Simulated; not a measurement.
# Anchor groups on (CH=CH)2 between Au (111), adatom

How much does the anchor group change the conductance?

How it was computed: unnamed code, plane waves with PAW datasets, PBE, no spin-orbit coupling. The bridge and the tips are relaxed, the rest of the electrodes held; T(E) comes from matching to semi-infinite leads, and G is the program's own average at 300 K. Faces are 3×3 cells of 47 to 74 metal atoms in all. The error column is the largest term of the program's estimate.

What came out:

```
                    ends  G (G₀)  error term of G (%)
              amine ends   0.051                   43
         isocyanide ends   0.099                   40
            nitrile ends    0.13                  139
direct metal-carbon ends    0.15                   71
           thiolate ends    0.77                   32
```

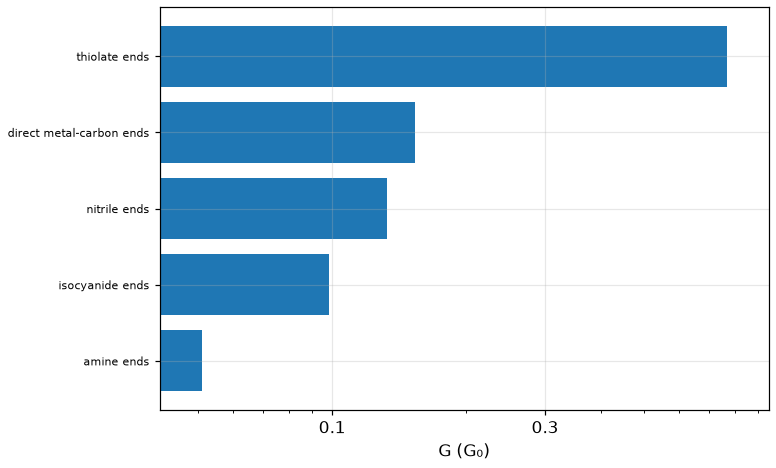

Conductance, on a logarithmic axis.

What this shows: The conductance runs from 0.051 G₀ (amine ends) to 0.77 G₀ (thiolate ends), a factor of 15.

Caveats: One built geometry a row, whose anchor torsions and contact lengths can move G severalfold; rows with an error term over 50 % are rough, and junctions over 400 %, saturated chains with a gauche kink, phenylene ethynylenes twisted by over 30°, acetylide ends, chain electrodes and runs without the program's own G are left out. Semilocal functionals put frontier levels too near the Fermi level, so values are too high as a rule, most of all where a resonance reaches the Fermi level. No row is spin-polarised. Runs on some systems are kept out of this data set and are not in the table, so it may lack members of the series.

Measured cost of this study's runs, whether or not they are used above (SCF, transmission and DOS, PBE, k-mesh 4×4×1, cutoff 420 eV), all on 1 × NVIDIA GB200 (shared by up to 2 runs) with 16 threads of Arm Neoverse V2, shared host:

| formula | atoms | wall time |
| --- | --- | --- |
| H4Au37C2N | 88 | 3.6 min |
| H2Au37C3N | 86 | 3.2 min |
| H4Au47C6N2 | 59 | 3.6 min |
| H2Au37C2 | 82 | 8 min |
| H2Au37C2S | 84 | 2.7 min |

[Logs are printed without paths, hosts, clocks, repeated set-up lines and the standing remarks that a program may print on its own settings, such as how far it seeks lower states.]
